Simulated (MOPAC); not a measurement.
Property calculation, with input and output: C2H3BS

C2H3BS, SMILES C=C1BS1, computed with PM7, closed shell, dispersion built in, COSMO solvent acetonitrile (MOPAC 23.2.5).

The geometry comes from this level: GFN2-xTB.

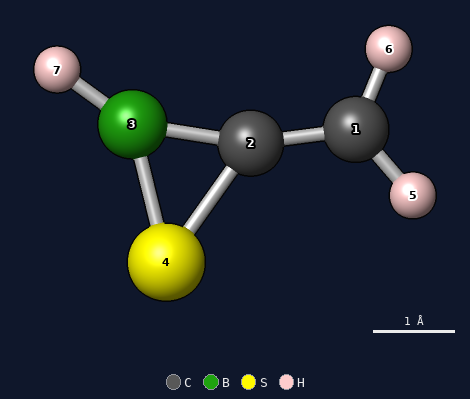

Fig. 1: The input geometry (ball-and-stick view, seen on its broad side; atoms are numbered from 1 in the order of the input).

### The input (mol.mop)
```
PM7 EPS=35.7 1SCF BONDS VECTORS SCFCRT=0.01 LOCALIZE AUX(PRECISION=6) THREADS=1
C2H3BS, PM7

C     -0.673780 1     1.039050 1    -0.375900 1
C     -0.015600 1    -0.045670 1    -0.024800 1
B      0.927610 1    -0.990250 1     0.622570 1
S     -0.127670 1    -1.778770 1    -0.540750 1
H     -1.465030 1     1.037750 1    -1.107790 1
H     -0.427910 1     1.986290 1     0.076910 1
H      1.782380 1    -1.248410 1     1.349740 1
```

Hardware: 1 thread of Intel Xeon @ 2.50GHz (Skylake/Cascade Lake), 192 GiB of memory available, shared host.

Launched with:
```bash
mopac mol.mop
```

### The program's output
```
MOPAC v23.2.5
PM7 CALCULATION RESULTS

 *  PM7        - The PM7 Hamiltonian to be used
 *  EPS=35.7   - USE COSMO IMPLICIT SOLVATION MODEL
 *  1SCF       - DO 1 SCF AND THEN STOP
 *  THREADS=1  - MULTI-THREADING NOT USED
 *  SCFCRT     - DEFAULT SCF CRITERION REPLACED BY   0.100E-01
 *  AUX        - OUTPUT AUXILIARY INFORMATION
 *  VECTORS    - FINAL EIGENVECTORS TO BE PRINTED
 *  BONDS      - FINAL BOND-ORDER MATRIX TO BE PRINTED
 *  LOCALIZE   - LOCALIZED ORBITALS TO BE PRINTED
PM7 EPS=35.7 1SCF BONDS VECTORS SCFCRT=0.01 LOCALIZE AUX(PRECISION=6) THREADS=1
 C2H3BS, PM7

   ATOM   CHEMICAL          X               Y               Z
  NUMBER   SYMBOL      (ANGSTROMS)     (ANGSTROMS)     (ANGSTROMS)

     1       C         -0.67378000  *   1.03905000  *  -0.37590000  *
     2       C         -0.01560000  *  -0.04567000  *  -0.02480000  *
     3       B          0.92761000  *  -0.99025000  *   0.62257000  *
     4       S         -0.12767000  *  -1.77877000  *  -0.54075000  *
     5       H         -1.46503000  *   1.03775000  *  -1.10779000  *
     6       H         -0.42791000  *   1.98629000  *   0.07691000  *
     7       H          1.78238000  *  -1.24841000  *   1.34974000  *

          CARTESIAN COORDINATES

    NO.       ATOM           X           Y           Z

     1         C         -0.6738      1.0391     -0.3759
     2         C         -0.0156     -0.0457     -0.0248
     3         B          0.9276     -0.9902      0.6226
     4         S         -0.1277     -1.7788     -0.5408
     5         H         -1.4650      1.0377     -1.1078
     6         H         -0.4279      1.9863      0.0769
     7         H          1.7824     -1.2484      1.3497

           Empirical Formula: C2 H3 B S  =     7 atoms

      MOLECULAR POINT GROUP   :   Cs

      RHF CALCULATION, NO. OF DOUBLY OCCUPIED LEVELS = 10

  SCF CRITERION =    0.1000E-01

 -------------------------------------------------------------------------------
 PM7 EPS=35.7 1SCF BONDS VECTORS SCFCRT=0.01 LOCALIZE AUX(PRECISION=6) THREADS=1
 C2H3BS, PM7

     1SCF WAS SPECIFIED, SO BFGS WAS NOT USED
     SCF FIELD WAS ACHIEVED

                              PM7 CALCULATION

          FINAL HEAT OF FORMATION =         44.14190 KCAL/MOL =     184.68973 KJ/MOL
          VAN DER WAALS AREA      =        108.04 SQUARE ANGSTROMS

          DIELECTRIC ENERGY       =         -0.14682 EV
          COSMO AREA              =        108.04 SQUARE ANGSTROMS
          COSMO VOLUME            =         93.87 CUBIC ANGSTROMS

          IONIZATION POTENTIAL    =          9.393709 EV
          HOMO LUMO ENERGIES (EV) =         -9.394 -1.501
          NO. OF FILLED LEVELS    =         10
          MOLECULAR WEIGHT        =         69.9157         POINT GROUP:  Cs

          MOLECULAR DIMENSIONS (Angstroms)

            Atom       Atom       Distance
            H     7    H     5     4.67029
            H     6    S     4     3.41548
            H     7    B     3     0.00100

          SCF CALCULATIONS        =          2

          WALL-CLOCK TIME         =      0.020 SECONDS
          COMPUTATION TIME        =      0.014 SECONDS

   ATOM   CHEMICAL          X               Y               Z
  NUMBER   SYMBOL      (ANGSTROMS)     (ANGSTROMS)     (ANGSTROMS)

     1       C         -0.67378000  *   1.03905000  *  -0.37590000  *
     2       C         -0.01560000  *  -0.04567000  *  -0.02480000  *
     3       B          0.92761000  *  -0.99025000  *   0.62257000  *
     4       S         -0.12767000  *  -1.77877000  *  -0.54075000  *
     5       H         -1.46503000  *   1.03775000  *  -1.10779000  *
     6       H         -0.42791000  *   1.98629000  *   0.07691000  *
     7       H          1.78238000  *  -1.24841000  *   1.34974000  *

                             CARTESIAN COORDINATES

   1    C       -0.673780000     1.039050000    -0.375900000
   2    C       -0.015600000    -0.045670000    -0.024800000
   3    B        0.927610000    -0.990250000     0.622570000
   4    S       -0.127670000    -1.778770000    -0.540750000
   5    H       -1.465030000     1.037750000    -1.107790000
   6    H       -0.427910000     1.986290000     0.076910000
   7    H        1.782380000    -1.248410000     1.349740000

           Empirical Formula: C2 H3 B S  =     7 atoms

      MOLECULAR POINT GROUP   :   Cs

                EIGENVECTORS

   Root No.       2         3         4         5         6         7         8         9

                 2 a'      3 a'      4 a'      5 a'      6 a'      1 a"      7 a'      8 a'

               -25.321   -18.561   -15.800   -14.959   -13.823   -12.428   -10.953   -10.461

  S   C    1    0.6056   -0.2595    0.0591   -0.0350    0.0151   -0.0001    0.0382    0.0098
  Px  C    1    0.0477    0.2654    0.1457    0.4258    0.0031   -0.3339   -0.0087    0.1522
  Py  C    1   -0.0417   -0.3153    0.5268   -0.0924   -0.2841   -0.0860   -0.1552    0.1038
  Pz  C    1    0.0343    0.1706    0.2601    0.3719   -0.0649    0.3606   -0.0463    0.1656
  S   C    2    0.2151    0.4693   -0.0295   -0.0365   -0.0174   -0.0001   -0.0498   -0.0873
  Px  C    2   -0.1444    0.1358    0.3279   -0.1485   -0.1031   -0.4414    0.0227   -0.3444
  Py  C    2    0.3688   -0.0133   -0.0295    0.4113    0.1982   -0.1131    0.2063   -0.1961
  Pz  C    2   -0.0459    0.1227    0.2965   -0.0397   -0.0484    0.4773    0.0687   -0.3652
  S   B    3   -0.1146    0.1630    0.3127   -0.2329    0.3295   -0.0001    0.0379   -0.0511
  Px  B    3    0.0473   -0.0989    0.0403    0.0469    0.4141   -0.1950   -0.2426    0.0690
  Py  B    3    0.0913    0.2412    0.0462   -0.0747   -0.2161   -0.0502   -0.3137   -0.4579
  Pz  B    3    0.0654   -0.0339    0.0486    0.0255    0.3313    0.2110   -0.2992   -0.0456
  S   S    4   -0.4955   -0.4269   -0.0431    0.3136    0.0386    0.0000   -0.0901   -0.1607
  Px  S    4   -0.0624    0.0292    0.1808   -0.1043    0.1035   -0.3176    0.5448    0.1020
  Py  S    4   -0.0206    0.2066   -0.0892   -0.2852   -0.1493   -0.0823   -0.3188    0.5056
  Pz  S    4   -0.0627    0.0762    0.1463   -0.1645    0.0602    0.3442    0.4295    0.2163
  x2  S    4    0.0008   -0.0321    0.0302    0.0412    0.0403   -0.0058    0.1054   -0.0540
  xz  S    4   -0.0090    0.0040    0.0219   -0.0203    0.0101   -0.0063    0.0949    0.0411
  z2  S    4   -0.0027   -0.0147    0.0210    0.0183    0.0156    0.0418    0.0595   -0.0390
  yz  S    4   -0.0106    0.0280    0.0138   -0.0433   -0.0316    0.0325    0.0126    0.0136
  xy  S    4   -0.0092    0.0136    0.0261   -0.0214   -0.0174   -0.0394    0.0448   -0.0264
  S   H    5    0.2533   -0.3169   -0.1466   -0.4087    0.0358    0.0002    0.0520   -0.2017
  S   H    6    0.2747   -0.2211    0.4298    0.0887   -0.1899   -0.0003   -0.1146    0.1801
  S   H    7   -0.0343    0.0299    0.2371   -0.1282    0.5891   -0.0003   -0.2027    0.0510

   Root No.      10        11        12        13        14        15        16        17

                 2 a"      3 a"      9 a'     10 a'      4 a"     11 a'      5 a"     12 a'

                -9.394    -1.501    -1.039    -0.648    -0.105    -0.051     0.082     0.696

  S   C    1    0.0000    0.0001   -0.0070    0.0136   -0.0005   -0.0130    0.0002    0.0138
  Px  C    1    0.3204    0.2365   -0.0096    0.0166    0.1188   -0.0153   -0.0660    0.0072
  Py  C    1    0.0824    0.0608   -0.0079   -0.0101    0.0313    0.0153   -0.0173   -0.0108
  Pz  C    1   -0.3465   -0.2556   -0.0117    0.0111   -0.1290   -0.0009    0.0715    0.0060
  S   C    2   -0.0000   -0.0003   -0.0566    0.0980    0.0021    0.0386   -0.0005   -0.1352
  Px  C    2    0.1995   -0.0899    0.1338   -0.0245   -0.0983    0.0300    0.0515   -0.2004
  Py  C    2    0.0513   -0.0228    0.1954   -0.1593   -0.0270   -0.0146    0.0143   -0.0309
  Pz  C    2   -0.2154    0.0966    0.1707   -0.0595    0.1075    0.0162   -0.0537   -0.1948
  S   B    3   -0.0003    0.0005    0.0921    0.0948    0.0008    0.0192   -0.0004   -0.0977
  Px  B    3   -0.1194   -0.5320   -0.0772   -0.0826    0.1105   -0.0176    0.1944    0.1117
  Py  B    3   -0.0294   -0.1374   -0.2491   -0.2354    0.0278   -0.0074    0.0485    0.5715
  Pz  B    3    0.1305    0.5756   -0.1298   -0.1285   -0.1213   -0.0126   -0.2107    0.2413
  S   S    4    0.0003   -0.0009   -0.0087   -0.0901   -0.0001   -0.0084   -0.0021    0.0940
  Px  S    4   -0.5390    0.2319   -0.2755   -0.1761   -0.0149   -0.0301   -0.0434    0.2437
  Py  S    4   -0.1382    0.0605    0.3062   -0.3106   -0.0071   -0.0486   -0.0088    0.0466
  Pz  S    4    0.5817   -0.2496   -0.1812   -0.2364    0.0125   -0.0392    0.0471    0.2361
  x2  S    4   -0.0214   -0.0801    0.5830   -0.3346    0.4150   -0.0923   -0.3277    0.1876
  xz  S    4    0.0044   -0.0119    0.3490    0.4080   -0.1556    0.6714    0.0024    0.4554
  z2  S    4    0.0279    0.2509    0.3292   -0.1171   -0.2275   -0.2289    0.7949    0.1280
  yz  S    4   -0.0147    0.1015   -0.0147    0.5310    0.6325   -0.3456    0.1782    0.2262
  xy  S    4    0.0047   -0.1557    0.1990    0.3134   -0.5196   -0.5995   -0.3533    0.2268
  S   H    5    0.0000   -0.0001    0.0452   -0.0180    0.0002    0.0077    0.0003   -0.0620
  S   H    6    0.0000    0.0000   -0.0524    0.0327    0.0003    0.0013   -0.0004    0.0330
  S   H    7    0.0000   -0.0006    0.0254    0.0848   -0.0000   -0.0115    0.0004   -0.0516

              NET ATOMIC CHARGES AND DIPOLE CONTRIBUTIONS

  ATOM NO.   TYPE          CHARGE      No. of ELECS.   s-Pop       p-Pop       d-Pop
    1          C          -0.244874        4.2449     1.10015     3.14473
    2          C          -0.131366        4.1314     1.11907     3.01230
    3          B           0.176021        2.8240     0.72310     2.10088
    4          S          -0.217975        6.2180     1.91875     4.19324     0.10598
    5          H           0.173439        0.8266     0.82656
    6          H           0.178711        0.8213     0.82129
    7          H           0.066045        0.9340     0.93396
 DIPOLE           X         Y         Z       TOTAL
 POINT-CHG.     0.698     2.005     1.122     2.401
 HYBRID        -0.670    -0.306    -0.689     1.008
 SUM            0.028     1.699     0.433     1.754

          ATOMIC ORBITAL ELECTRON POPULATIONS

     Atom    s        px        py        pz      x^2-y^2     xz        z^2       yz        xy
    1  C   1.10015   1.03298   1.07023   1.04152
    2  C   1.11907   1.06990   0.89378   1.04862
    3  B   0.72310   0.65448   0.86611   0.58029
    4  S   1.91875   1.52051   1.15476   1.51798   0.04038   0.02386   0.01779   0.01185   0.01210
    5  H   0.82656
    6  H   0.82129
    7  H   0.93396

          BONDING CONTRIBUTION OF EACH M.O.

  1.4406  1.5949  1.4804  1.9307  1.7370  1.9506  1.7701  1.5401  1.8190  1.0840
 -0.9531 -0.5266 -0.4652 -0.1266 -0.0215 -0.1233 -1.4312 -1.6510 -1.5122 -1.8585
 -1.9528 -1.8571 -1.9327 -1.9357

            (VALENCIES)   BOND ORDERS

     1  C     (3.945)     2  C 1.926     5  H 0.951     6  H 0.946     4  S 0.102     3  B 0.020

     2  C     (3.930)     1  C 1.926     3  B 1.039     4  S 0.954

     3  B     (3.250)     4  S 1.199     2  C 1.039     7  H 0.981     1  C 0.020

     4  S     (2.289)     3  B 1.199     2  C 0.954     1  C 0.102     6  H 0.017

     5  H     (0.970)     1  C 0.951

     6  H     (0.968)     1  C 0.946     4  S 0.017

     7  H     (0.996)     3  B 0.981

          NUMBER OF ITERATIONS =   8
          LOCALIZATION VALUE =   5.809413372

 NUMBER OF CENTERS  LMO ENERGY     COMPOSITION OF ORBITALS
                                   (AS PERCENT OF THE LMO)

  1    2.0029        -21.92940   C  2 51.62   C  1 48.25
  2    1.0010        -21.43001   S  4 100.0
  3    1.9775        -17.71084   C  1 57.97   H  5 41.18
  4    1.9867        -17.60527   C  1 57.96   H  6 40.90
  5    1.9543        -16.65414   C  2 59.37   B  3 39.90
  6    2.0050        -15.65948   S  4 57.25   C  2 41.34   B  3  1.07
  7    1.8580        -14.18956   S  4 64.59   B  3 34.78
  8    1.9996        -13.78935   B  3 53.35   H  7 46.42
  9    2.1032        -11.59334   C  2 51.57   C  1 45.71   B  3  2.38
 10    1.2856        -10.22827   S  4 87.67   B  3  9.34   C  1  2.14

                     LOCALIZED ORBITALS

    ROOT NO.    1           2           3           4           5           6

           -21.92940   -21.43001   -17.71084   -17.60527   -16.65414   -15.65948

  S  C   1   0.41348    -0.00034     0.44065     0.42915    -0.01889    -0.01354
 PX  C   1   0.27484     0.00260    -0.45362     0.14384     0.01306    -0.01556
 PY  C   1  -0.46409     0.00026    -0.01694     0.55211     0.01470    -0.00218
 PZ  C   1   0.14348     0.00252    -0.42365     0.26448     0.01544    -0.01495

  S  C   2   0.49373    -0.00806    -0.00123    -0.02546     0.49478     0.26286
 PX  C   2  -0.26071    -0.00679    -0.03643     0.03112     0.43837    -0.19230
 PY  C   2   0.43020     0.00208    -0.03696     0.06332    -0.11938    -0.47227
 PZ  C   2  -0.13940    -0.00582    -0.04249     0.04386     0.37744    -0.29034

  S  B   3  -0.01568     0.01252     0.02167    -0.00443     0.32958     0.05222
 PX  B   3   0.00642    -0.00503    -0.01367     0.00180    -0.21049    -0.04661
 PY  B   3  -0.01857     0.01081     0.04086    -0.01968     0.49000    -0.05175
 PZ  B   3   0.00126    -0.00207    -0.00277    -0.00310    -0.07728    -0.05578

  S  S   4  -0.00230     0.95620    -0.00689     0.01097     0.00705     0.12958
 PX  S   4  -0.00091    -0.13142     0.00897    -0.00991     0.02169    -0.15994
 PY  S   4  -0.00602    -0.19346    -0.03685     0.05539     0.00366     0.71309
 PZ  S   4  -0.00224    -0.16864    -0.00049     0.00401     0.02079     0.02186
 X2  S   4   0.01072     0.01819     0.00311    -0.00484    -0.01009    -0.12075
 XZ  S   4   0.00194    -0.03058     0.00012     0.00045    -0.01105    -0.00969
 Z2  S   4   0.00165     0.01227     0.00352    -0.00281     0.00670    -0.06845
 YZ  S   4  -0.01664    -0.02398     0.00472     0.00153     0.03764     0.03484
 XY  S   4  -0.01388    -0.00868     0.00718    -0.00106     0.04137    -0.02345

  S  H   5  -0.00379     0.00286     0.64173     0.00463     0.02865    -0.02311

  S  H   6   0.00135    -0.00139     0.00475     0.63956    -0.00785     0.03810

  S  H   7   0.00170    -0.00168     0.00508    -0.00215     0.03286     0.02823

    ROOT NO.    7           8           9          10

           -14.18956   -13.78935   -11.59334   -10.22827

  S  C   1   0.01463     0.00442     0.00010     0.00005
 PX  C   1   0.00680     0.00299    -0.45215     0.09782
 PY  C   1  -0.01319    -0.00738    -0.11647     0.02512
 PZ  C   1   0.00371     0.00103     0.48897    -0.10571

  S  C   2   0.03269    -0.00778     0.00039    -0.00011
 PX  C   2   0.01916     0.01844    -0.48059    -0.06184
 PY  C   2  -0.05923     0.01188    -0.12337    -0.01586
 PZ  C   2   0.00312     0.01988     0.51915     0.06663

  S  B   3   0.27123     0.41920    -0.00002     0.00042
 PX  B   3  -0.17415     0.44468    -0.10318    -0.20451
 PY  B   3  -0.41868    -0.09416    -0.02696    -0.05300
 PZ  B   3  -0.26200     0.38880     0.11157     0.22089

  S  S   4   0.16736     0.00562    -0.00009     0.00106
 PX  S   4   0.57241     0.00569     0.01155    -0.62368
 PY  S   4  -0.02920     0.01920     0.00300    -0.16075
 PZ  S   4   0.51999     0.00976    -0.01253     0.67752
 X2  S   4   0.06745     0.00216     0.00612    -0.02103
 XZ  S   4   0.10327    -0.00738    -0.00775     0.00081
 Z2  S   4   0.03802    -0.00331     0.02089     0.04579
 YZ  S   4   0.02829    -0.01878     0.03534     0.00459
 XY  S   4   0.03940    -0.01843    -0.03608    -0.01657

  S  H   5  -0.00144     0.00164     0.00003    -0.00004

  S  H   6  -0.00128    -0.00023    -0.00003     0.00001

  S  H   7   0.02911     0.68131    -0.00005    -0.00015

          BONDING CONTRIBUTION OF EACH M.O.

  1.9948  0.0029  1.9565  1.9619  1.9097  1.9149  1.7685  1.9839  2.0317  0.8223
 -0.9531 -0.5266 -0.4652 -0.1266 -0.0215 -0.1233 -1.4312 -1.6510 -1.5122 -1.8585
 -1.9528 -1.8571 -1.9327 -1.9357

 *                    *
 * JOB ENDED NORMALLY *
 *                    *

 TOTAL JOB TIME:             0.03 SECONDS

 == MOPAC DONE ==
```

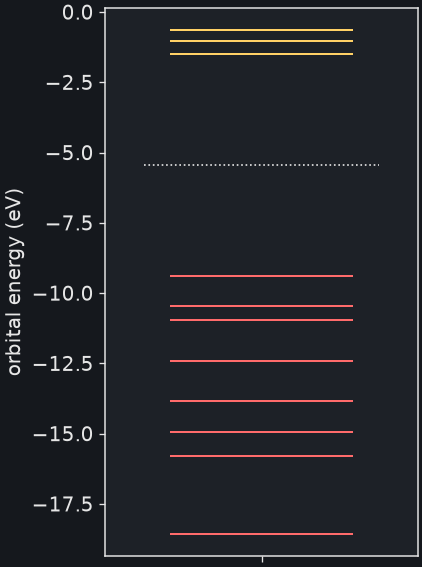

Fig. 2: Orbital energies near the frontier; the dotted line parts filled from empty levels, and levels within 0.02 eV of each other stand side by side. Highest filled −9.39 eV, lowest empty −1.50 eV, 7.89 eV apart.

### Results in brief

```csv
quantity,value
outcome,converged
heat of formation,44.14 kcal/mol
basis functions,24
HOMO,−9.39 eV
LUMO,−1.50 eV
dipole moment,1.75 D
peak memory,0.071 GiB
```

### Remarks

Settings chosen away from the usual ones: scfcrt. These settings are looser than, or depart from, a standard set-up, so the numbers are not reference values for this system. MOPAC's energies along a path are heats of formation.
